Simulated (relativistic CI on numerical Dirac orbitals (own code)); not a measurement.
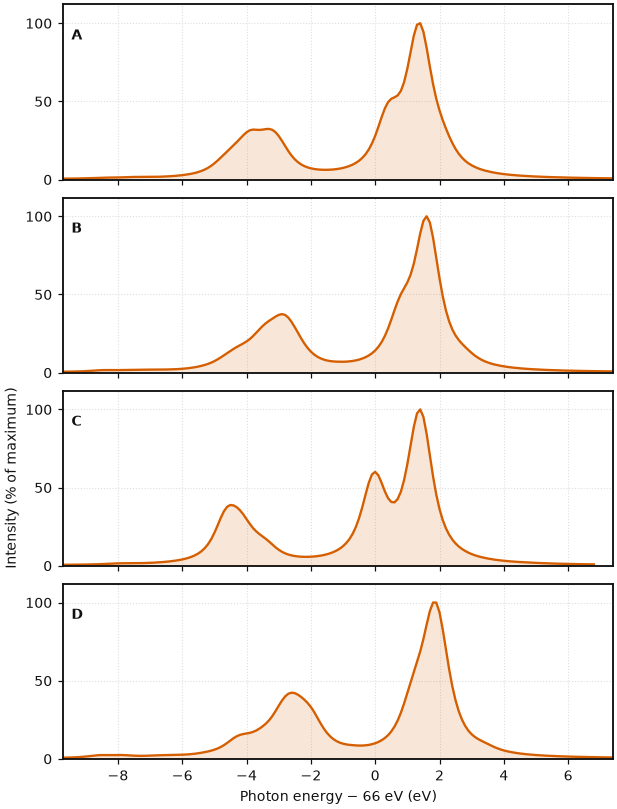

M₂,₃ X-ray absorption of Co³⁺, [Ar] 3d⁶, in 4 environments. Multiplet model: relativistic Dirac–Coulomb–Breit theory, one configuration a step, Slater integrals scaled by 0.9, 10 K, Voigt broadening (Lorentzian 0.8 eV, Gaussian 0.3 eV full widths), computed with a radial Dirac CI code.

(1) no crystal field (free ion)
(2) a field of Td symmetry with 10Dq = −11,050 cm⁻¹
(3) a field of Td symmetry with 10Dq = −6,450 cm⁻¹
(4) a field of Td symmetry with 10Dq = −15,650 cm⁻¹

Which panel belongs to which field?

A is (3), maxima at 62.7 eV (32) and 67.4 eV (100); B is (2), maxima at 63.1 eV (37) and 67.6 eV (100); C is (1), maxima at 61.5 eV (39), 66.0 eV (60) and 67.4 eV (100); D is (4), maxima at 63.4 eV (42) and 67.8 eV (100) (heights in % of each maximum). The ground-state spin is S = 2.00 in all.

Caveat: free-ion energies, so absolute edge positions are off by a few eV from solids; core and valence shell share one n, so the strongest features autoionise and are far broader and can lie several eV off in experiment.
